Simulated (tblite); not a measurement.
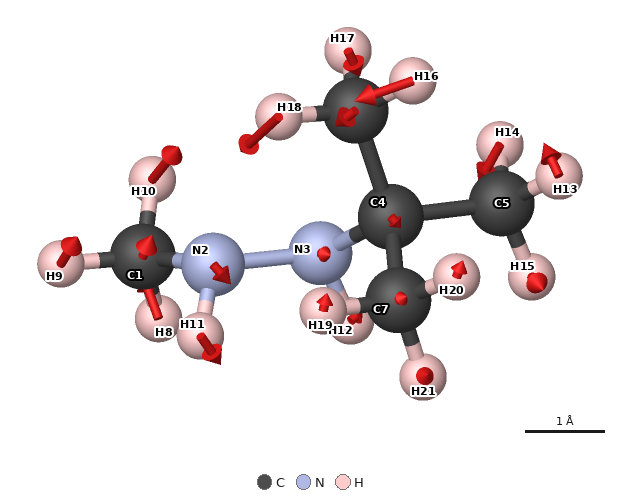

A relaxation of C5H14N2. The starting structure is drawn; red arrows show the displacements, magnified 5 times. The two geometries are superimposed by the best rigid fit.

Style: ball-and-stick. Shown at a tilt.

Level of theory: GFN2-xTB geometry optimisation, gas phase in tblite 0.8.0. 

**Atoms of which element are displaced furthest, and by how much?**

Hydrogen: up to 0.23 Å, against 0.08 Å for carbon.

**What happened in the run?**

Over 79 geometry steps the energy falls by 11.5 kJ/mol. An H atom moves most after the best rigid fit: 0.23 Å. Largest moves by element: H 0.23 Å, C 0.08 Å, N 0.07 Å. Among the contacts that change: C–N 1.497 → 1.460 Å, C–N 1.475 → 1.447 Å, N–N 1.441 → 1.414 Å, C–C 1.550 → 1.530 Å. Among the angles between lasting bonds that change: N–C–C 111.9° → 107.8°, N–N–C 110.9° → 113.9°, C–N–N 108.1° → 110.8°.
